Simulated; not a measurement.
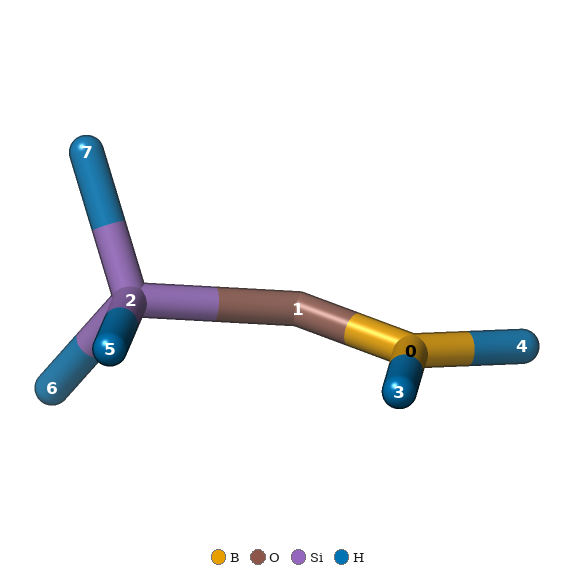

The structure as it stands in the input. Atoms are numbered from 0, in the order of the input.

The calculation was set up as follows.

```yaml
crystal:
  periodic: [false, false, false]
  atoms:
    - {symbol: B, position_ang: [-0.369687, 0.803386, -1.288171]}
    - {symbol: O, position_ang: [0.437364, -0.035848, -0.611657]}
    - {symbol: Si, position_ang: [0.369563, -0.652062, 0.925937]}
    - {symbol: H, position_ang: [-1.356997, 1.246061, -0.759938]}
    - {symbol: H, position_ang: [-0.071709, 1.086387, -2.414060]}
    - {symbol: H, position_ang: [-0.831742, -0.136504, 1.630955]}
    - {symbol: H, position_ang: [1.602072, -0.239441, 1.637471]}
    - {symbol: H, position_ang: [0.313336, -2.129179, 0.823563]}
basis:
  gaussian: {orbitals: "6-31G*"}
magnetization: {spin_polarized: true, initial_magnetization: 0}
hamiltonian: {xc: {name: BLYP}, dispersion: d3bjatm}
md: {timestep: 0.5 fs, n_steps: 50, ensemble: nvt_nose_hoover, temperature: 700, initial_velocities: maxwell_boltzmann, seed: 22}
```

Command:

```sh
dft run in.yaml --threads 4 --pin off --events-out ev --progress --plain --max-ram 10444MiB
```

What the program printed (its end):

```
mean field -10681.91970591 eV, -392.5533087269 hartree, gradient 1.2e-5 eV, S^2 0.000000; 0 other end points of the search recorded, 0 dependent functions left out
the calculation of the forces begins
reference -10681.92002346 eV, -392.5533203969 hartree; 16, 16 occupied and 43, 43 virtual orbitals, 710 factors
md step    49: t =    24.50 fs  T =   396.7 K  F+E_penalty+E_count = -10682.16991928 eV  E_kin = 0.307701 eV  conserved = -10681.86929905 eV  (29 SCF iters, 3 dispersion substeps)
these checks for a lower state are left out or cut short: starts, cluster_reference, orbital_swaps, neighbouring_geometries, increment
710 factors; their error is unknown
mean field -10681.92247791 eV, -392.5534105960 hartree, gradient 1.2e-5 eV, S^2 0.000000; 0 other end points of the search recorded, 0 dependent functions left out
the calculation of the forces begins
reference -10681.92279541 eV, -392.5534222641 hartree; 16, 16 occupied and 43, 43 virtual orbitals, 710 factors
710 factors; their error is unknown
mean field -10681.92247791 eV, -392.5534105960 hartree, gradient 1.2e-5 eV, S^2 0.000000; 1 other end points of the search recorded, 0 dependent functions left out
the calculation of the forces begins
reference -10681.92279541 eV, -392.5534222641 hartree; 16, 16 occupied and 43, 43 virtual orbitals, 710 factors
md step    50: t =    25.00 fs  T =   400.6 K  F+E_penalty+E_count = -10682.17271640 eV  E_kin = 0.310705 eV  conserved = -10681.86937510 eV  (27 SCF iters, 3 dispersion substeps)
Total energy: -10682.17303390 eV, -392.5626183590 hartree
Atom 0 at    -0.298114     0.894515    -1.382114 Å, force    -0.431922     0.577885     2.641420 eV/Å
Atom 1 at     0.302220    -0.100687    -0.657575 Å, force     0.577646    -0.723647    -0.009297 eV/Å
Atom 2 at     0.398008    -0.669950     0.978298 Å, force     0.167807     0.979218    -0.699735 eV/Å
Atom 3 at    -1.047480     1.565186    -0.674609 Å, force    -0.192650    -0.007305    -0.605858 eV/Å
Atom 4 at    -0.034719     1.258441    -2.467138 Å, force     0.325740    -0.447838    -0.790908 eV/Å
Atom 5 at    -0.945448    -0.567922     1.638492 Å, force     0.076106    -0.052454    -0.036031 eV/Å
Atom 6 at     1.401564     0.216017     1.749593 Å, force    -0.470777    -0.511669    -0.439578 eV/Å
Atom 7 at     0.865948    -2.094173     0.949046 Å, force    -0.051950     0.185810    -0.060014 eV/Å
Dipole moment:     0.024838    -0.163669     0.232213 e Å
```

The calculation finished and met its thresholds.

The run behind this (8 atoms in its input) took 28 s of wall time on 4 threads of Arm Neoverse V2. The host was shared, so the time is rough. The program was a development build.
